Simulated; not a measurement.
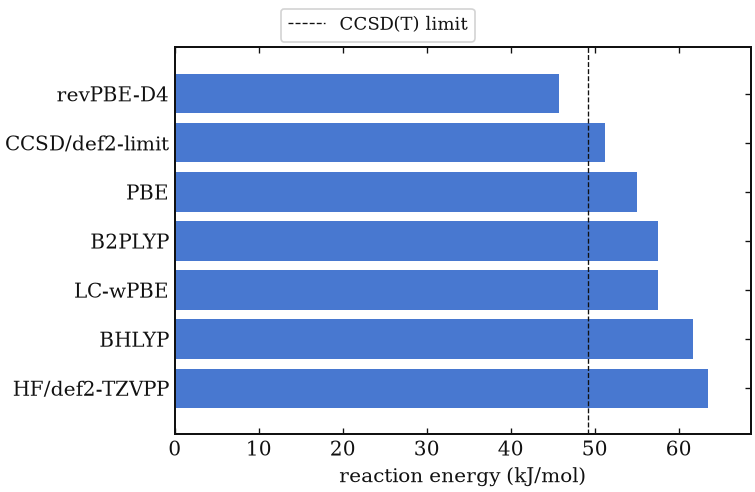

Electronic reaction energy of SiH₃O₂F (O[SiH](O)F) + BNH₄S (NBS) → BSiNH₅SOF (O[SiH](F)NBS) + H₂O (O) (SMILES in brackets) at several levels (functionals in def2-TZVPP unless a basis is named), isolated molecules at PBE0-D4 triple-zeta geometries, minima by their frequencies, no zero-point or thermal terms. The line is frozen-core CCSD(T) at the basis limit (MP2 extrapolated from triple and quadruple zeta, plus CCSD(T) less MP2 in a smaller set). B2PLYP holds a correlation term that converges slowly with the basis, so part of the distance to the limit is basis error. No dispersion term is added to PBE, B2PLYP, LC-wPBE and BHLYP.

### What do zero-point energy and temperature add?

Zero-point change −4.9 kJ/mol; at 298.15 K and 1 bar the CCSD(T) limit plus thermal terms gives an enthalpy of reaction of 47.8 and a free energy of 51.2 kJ/mol (harmonic PBE0-D4 modes, ideal gas).

### Give the values.

| level | kJ/mol | less CCSD(T) limit |
| --- | --- | --- |
| revPBE-D4 | 45.7 | −3.4 |
| CCSD/def2-limit | 51.2 | 2.0 |
| PBE | 55.0 | 5.9 |
| B2PLYP | 57.5 | 8.4 |
| LC-wPBE | 57.5 | 8.4 |
| BHLYP | 61.7 | 12.5 |
| HF/def2-TZVPP | 63.5 | 14.3 |
| CCSD(T) limit | 49.2 | 0.0 |

Known limits of this run: one conformer of each flexible molecule.
